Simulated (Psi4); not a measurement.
# Single-point calculation, with input and output: C$_{2}$H$_{7}$FSn

The run: single-point calculation of C$_{2}$H$_{7}$FSn, SMILES C[CH2][SnH2][F]. Method and program: MP2/def2-SVPD, RHF, core potentials def2 (Psi4 1.11).

The geometry comes from this level: PBE0-D4/def2-TZVP.

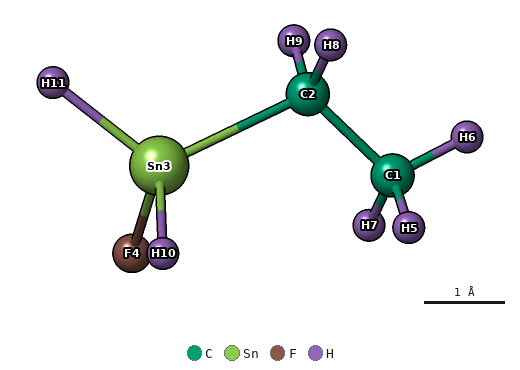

The structure as given in the input (ball-and-stick view, seen at a tilt; atoms are numbered from 1 in the order of the input). Sticks mark near contacts. Bond lengths as drawn: C–C 1.52 Å, C–H 1.09 Å, C–Sn 2.14 Å, F–Sn 1.93 Å and H–Sn 1.71 Å.

### Input (run.py)
```python
import psi4

psi4.set_memory(1600000000)
psi4.set_num_threads(1)
psi4.core.set_output_file('c2h7fsn.out', False)

geom = psi4.geometry("""
0 1
C     -0.627300     1.324500     0.231200
C     -0.284900    -0.048600     0.792400
Sn     0.869700    -1.217300    -0.573100
F     -0.206700    -1.207100    -2.180700
H      0.269500     1.919500     0.040600
H     -1.250600     1.889600     0.930100
H     -1.174600     1.245500    -0.710500
H      0.277100     0.028100     1.727300
H     -1.187100    -0.625200     1.009800
H      2.339700    -0.494100    -1.057800
H      1.040700    -2.871900    -0.188700
symmetry c1
""")

psi4.set_options({
    'basis': 'def2-SVPD',
    'scf_type': 'df',
    'num_frozen_docc': 7,
    'level_shift': 0.5,
})

e_tot, wfn = psi4.energy('mp2', return_wfn=True)
print('E =', round(e_tot, 9))
```

Machine: 1 thread of Intel Xeon (Sapphire Rapids), 16 GiB of memory available, shared host.

Launched with:
```bash
python run.py
```

### The program's output
```
=> Loading Basis Set <=

    Name: DEF2-SVPD
    Role: ORBITAL
    Keyword: BASIS

    !!!  WARNING: ECP capability is in beta. Please check occupations closely.  !!!

         ---------------------------------------------------------
                                   SCF
                              RHF Reference
                        1 Threads,   1525 MiB Core
         ---------------------------------------------------------

  ==> Geometry <==

    Molecular point group: c1
    Full point group: C1

    Geometry (in Angstrom), charge = 0, multiplicity = 1:

       Center              X                  Y                   Z               Mass
    ------------   -----------------  -----------------  -----------------  -----------------
         C           -1.155219371260     2.221671254377     0.796631170548    12.000000000000
         C           -0.812819371260     0.848571254377     1.357831170548    12.000000000000
         SN           0.341780628740    -0.320128745623    -0.007668829452   119.902201630000
         F           -0.734619371260    -0.309928745623    -1.615268829452    18.998403162730
         H           -0.258419371260     2.816671254377     0.606031170548     1.007825032230
         H           -1.778519371260     2.786771254377     1.495531170548     1.007825032230
         H           -1.702519371260     2.142671254377    -0.145068829452     1.007825032230
         H           -0.250819371260     0.925271254377     2.292731170548     1.007825032230
         H           -1.715019371260     0.271971254377     1.575231170548     1.007825032230
         H            1.811780628740     0.403071254377    -0.492368829452     1.007825032230
         H            0.512780628740    -1.974728745623     0.376731170548     1.007825032230

  Running in c1 symmetry.

  Rotational constants: A =      0.20191  B =      0.08947  C =      0.06873 [cm^-1]
  Rotational constants: A =   6053.12332  B =   2682.11928  C =   2060.54835 [MHz]
  Nuclear repulsion =  210.659001770236785

  Charge       = 0
  Multiplicity = 1
  Electrons    = 50
  Nalpha       = 25
  Nbeta        = 25

  ==> Algorithm <==

  SCF Algorithm Type is DF.
  DIIS enabled.
  MOM disabled.
  Fractional occupation disabled.
  Guess Type is SAD.
  Energy threshold   = 1.00e-08
  Density threshold  = 1.00e-08
  Integral threshold = 1.00e-12

  ==> Primary Basis <==

  Basis Set: DEF2-SVPD
    Blend: DEF2-SVPD
    Number of shells: 65
    Number of basis functions: 151
    Number of Cartesian functions: 160
    Spherical Harmonics?: true
    Max angular momentum: 2

  Core potential: DEF2-SVPD
    Number of shells: 4
    Number of ECP primitives: 18
    Number of ECP core electrons: 28
    Max angular momentum: 3

   => Loading Basis Set <=

    Name: (DEF2-SVPD AUX)
    Role: JKFIT
    Keyword: DF_BASIS_SCF

  ==> Integral Setup <==

  DFHelper Memory: AOs need 0.104 GiB; user supplied 1.118 GiB.
  SCF_SUBTYPE=INCORE selected. In-core MEM_DF algorithm will be used.
  Using in-core AOs.

  ==> MemDFJK: Density-Fitted J/K Matrices <==

    J tasked:                   Yes
    K tasked:                   Yes
    wK tasked:                   No
    Memory [MiB]:              1144
    Algorithm:                 Core
    Schwarz Cutoff:           1E-12
    Mask sparsity (%):       1.1754
    Fitting Condition:        1E-10

   => Auxiliary Basis Set <=

  Basis Set: (DEF2-SVPD AUX)
    Blend: DEF2-UNIVERSAL-JKFIT
    Number of shells: 163
    Number of basis functions: 571
    Number of Cartesian functions: 720
    Spherical Harmonics?: true
    Max angular momentum: 5

  Minimum eigenvalue in the overlap matrix is 3.3254920572E-04.
  Reciprocal condition number of the overlap matrix is 3.3076128640E-05.
    Using symmetric orthogonalization.

  ==> Pre-Iterations <==

  SCF Guess: Superposition of Atomic Densities via on-the-fly atomic UHF (no occupation information).

   -------------------------
    Irrep   Nso     Nmo
   -------------------------
     A        151     151
   -------------------------
    Total     151     151
   -------------------------

  ==> Iterations <==

                           Total Energy        Delta E     RMS |[F,P]|

   @DF-RHF iter SAD:  -390.53908506403991   -3.90539e+02   0.00000e+00
   @DF-RHF iter   1:  -392.30494389275532   -1.76586e+00   3.86342e-03 DIIS/ADIIS
   @DF-RHF iter   2:  -392.43320219891740   -1.28258e-01   2.19878e-03 DIIS/ADIIS
   @DF-RHF iter   3:  -392.47457256411411   -4.13704e-02   3.30095e-04 DIIS/ADIIS
   @DF-RHF iter   4:  -392.47621474115851   -1.64218e-03   1.25718e-04 DIIS/ADIIS
   @DF-RHF iter   5:  -392.47648599164097   -2.71250e-04   2.75333e-05 DIIS
   @DF-RHF iter   6:  -392.47650165329082   -1.56616e-05   8.59362e-06 DIIS
   @DF-RHF iter   7:  -392.47650357500663   -1.92172e-06   2.11699e-06 DIIS
   @DF-RHF iter   8:  -392.47650373921317   -1.64207e-07   4.98621e-07 DIIS
   @DF-RHF iter   9:  -392.47650374823468   -9.02151e-09   1.35220e-07 DIIS
   @DF-RHF iter  10:  -392.47650374873785   -5.03178e-10   3.49422e-08 DIIS
   @DF-RHF iter  11:  -392.47650374876804   -3.01839e-11   6.72389e-09 DIIS
  Energy and wave function converged.

  ==> Post-Iterations <==

    Orbital Energies [Eh]
    ---------------------

    Doubly Occupied:

       1A    -26.220884     2A    -11.246635     3A    -11.237028
       4A     -5.883787     5A     -4.075666     6A     -4.072606
       7A     -4.071820     8A     -1.483292     9A     -1.342372
      10A     -1.341885    11A     -1.336659    12A     -1.336289
      13A     -1.329211    14A     -1.022634    15A     -0.842585
      16A     -0.684642    17A     -0.623051    18A     -0.597887
      19A     -0.588093    20A     -0.576219    21A     -0.553995
      22A     -0.530063    23A     -0.507867    24A     -0.452015
      25A     -0.406527

    Virtual:

      26A      0.074673    27A      0.080779    28A      0.094922
      29A      0.118348    30A      0.128425    31A      0.144676
      32A      0.151236    33A      0.156800    34A      0.168270
      35A      0.192748    36A      0.200298    37A      0.214157
      38A      0.221009    39A      0.245495    40A      0.250581
      41A      0.255559    42A      0.266803    43A      0.282290
      44A      0.304497    45A      0.311738    46A      0.318226
      47A      0.328285    48A      0.335569    49A      0.349176
      50A      0.360091    51A      0.372746    52A      0.388979
      53A      0.394184    54A      0.402365    55A      0.432678
      56A      0.434178    57A      0.449417    58A      0.457572
      59A      0.463199    60A      0.472346    61A      0.478241
      62A      0.487715    63A      0.492809    64A      0.502138
      65A      0.510074    66A      0.526421    67A      0.534023
      68A      0.542017    69A      0.560050    70A      0.575955
      71A      0.580626    72A      0.587860    73A      0.602924
      74A      0.621890    75A      0.624932    76A      0.638388
      77A      0.653755    78A      0.667163    79A      0.694069
      80A      0.711863    81A      0.719555    82A      0.744015
      83A      0.782347    84A      0.845870    85A      0.869974
      86A      0.891447    87A      0.901707    88A      0.936607
      89A      0.961445    90A      1.032687    91A      1.044582
      92A      1.064183    93A      1.088755    94A      1.140092
      95A      1.149789    96A      1.181099    97A      1.207263
      98A      1.229170    99A      1.238245   100A      1.246431
     101A      1.259972   102A      1.295308   103A      1.343078
     104A      1.358453   105A      1.452530   106A      1.510049
     107A      1.531969   108A      1.755971   109A      1.813094
     110A      1.849215   111A      1.867571   112A      1.894683
     113A      1.949706   114A      1.962855   115A      1.978871
     116A      1.987791   117A      2.021517   118A      2.060828
     119A      2.077453   120A      2.102622   121A      2.183930
     122A      2.221310   123A      2.241781   124A      2.254524
     125A      2.273002   126A      2.281491   127A      2.340462
     128A      2.348820   129A      2.364787   130A      2.383589
     131A      2.515844   132A      2.594904   133A      2.703051
     134A      2.801296   135A      2.861662   136A      2.945035
     137A      2.955908   138A      3.164991   139A      3.338119
     140A      3.406916   141A      3.461877   142A      3.508268
     143A      3.800537   144A      3.816411   145A      3.835850
     146A      3.854511   147A      3.876969   148A     16.396226
     149A     16.475565   150A     16.850351   151A     53.071960

    Final Occupation by Irrep:
              A
    DOCC [    25 ]
    NA   [    25 ]
    NB   [    25 ]

  @DF-RHF Final Energy:  -392.47650374876804

   => Energetics <=

    Nuclear Repulsion Energy =            210.6590017702367845
    One-Electron Energy =               -1041.5435832832590677
    Two-Electron Energy =                 438.4080777642543012
    Total Energy =                       -392.4765037487680388

Computation Completed

Properties will be evaluated at   0.000000,   0.000000,   0.000000 [a0]

Properties computed using the SCF density matrix

 Multipole Moments:

 ------------------------------------------------------------------------------------
     Multipole            Electronic (a.u.)      Nuclear  (a.u.)        Total (a.u.)
 ------------------------------------------------------------------------------------

 L = 1.  Multiply by 2.5417464519 to convert [e a0] to [Debye]
 Dipole X            :         27.4161630          -26.9878753            0.4282878
 Dipole Y            :        -29.9339822           30.1618482            0.2278660
 Dipole Z            :         -6.1663665            7.4256004            1.2592339
 Magnitude           :                                                    1.3494530

 ------------------------------------------------------------------------------------

	total time  =          3 seconds =       0.05 minutes

  //>>>>>>>>>>>>>>>>>>>>>>>>>>>>>>>>>>>//
  //               DFMP2               //
  //<<<<<<<<<<<<<<<<<<<<<<<<<<<<<<<<<<<//

   => Loading Basis Set <=

    Name: (DEF2-SVPD AUX)
    Role: RIFIT
    Keyword: DF_BASIS_MP2

	 --------------------------------------------------------
	                          DF-MP2
	      2nd-Order Density-Fitted Moller-Plesset Theory
	              RMP2 Wavefunction,   1 Threads

	 --------------------------------------------------------

   => Auxiliary Basis Set <=

  Basis Set: (DEF2-SVPD AUX)
    Blend: DEF2-SVPD-RI
    Number of shells: 157
    Number of basis functions: 483
    Number of Cartesian functions: 565
    Spherical Harmonics?: true
    Max angular momentum: 4

	 --------------------------------------------------------
	                 NBF =   151, NAUX =   483
	 --------------------------------------------------------
	   CLASS    FOCC     OCC    AOCC    AVIR     VIR    FVIR
	   PAIRS       7      25      18     126     126       0
	 --------------------------------------------------------

	-----------------------------------------------------------
	 ==================> DF-MP2 Energies <====================
	-----------------------------------------------------------
	 Reference Energy          =    -392.4765037487680388 [Eh]
	 Singles Energy            =      -0.0000000000000000 [Eh]
	 Same-Spin Energy          =      -0.1527744905247259 [Eh]
	 Opposite-Spin Energy      =      -0.4807609881478392 [Eh]
	 Correlation Energy        =      -0.6335354786725651 [Eh]
	 Total Energy              =    -393.1100392274406090 [Eh]
	-----------------------------------------------------------
	 ================> DF-SCS-MP2 Energies <==================
	-----------------------------------------------------------
	 SCS Same-Spin Scale       =       0.3333333333333333 [-]
	 SCS Opposite-Spin Scale   =       1.2000000000000000 [-]
	 SCS Same-Spin Energy      =      -0.0509248301749086 [Eh]
	 SCS Opposite-Spin Energy  =      -0.5769131857774070 [Eh]
	 SCS Correlation Energy    =      -0.6278380159523157 [Eh]
	 SCS Total Energy          =    -393.1043417647203455 [Eh]
	-----------------------------------------------------------

	total time  =          1 seconds =       0.02 minutes
```

### Standard output
```
E = -393.110039227
```

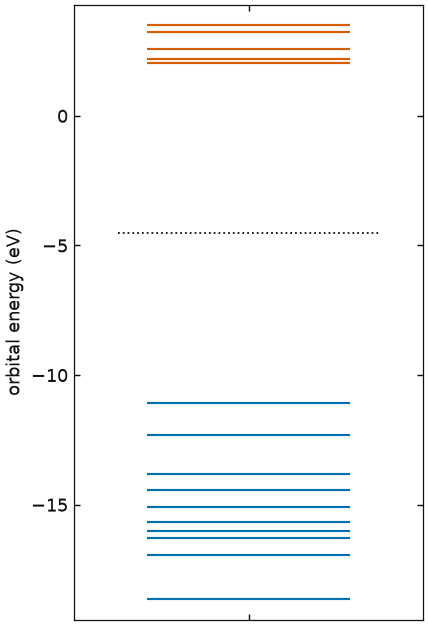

Orbital energies near the frontier (SCF reference); the dotted line parts filled from empty levels, and levels within 0.02 eV of each other stand side by side. Highest filled −11.06 eV, lowest empty 2.03 eV, 13.09 eV apart.

### Results in brief

- outcome: converged
- total energy: −393.110039 hartree
- SCF energy: −392.476504 hartree
- MP2 energy: −393.110039 hartree
- correlation energy: −0.633535 hartree
- basis functions: 151
- HOMO of the SCF reference: −11.06 eV
- LUMO of the SCF reference: 2.03 eV
- wall time: 5.4 s
- peak memory: 0.31 GiB
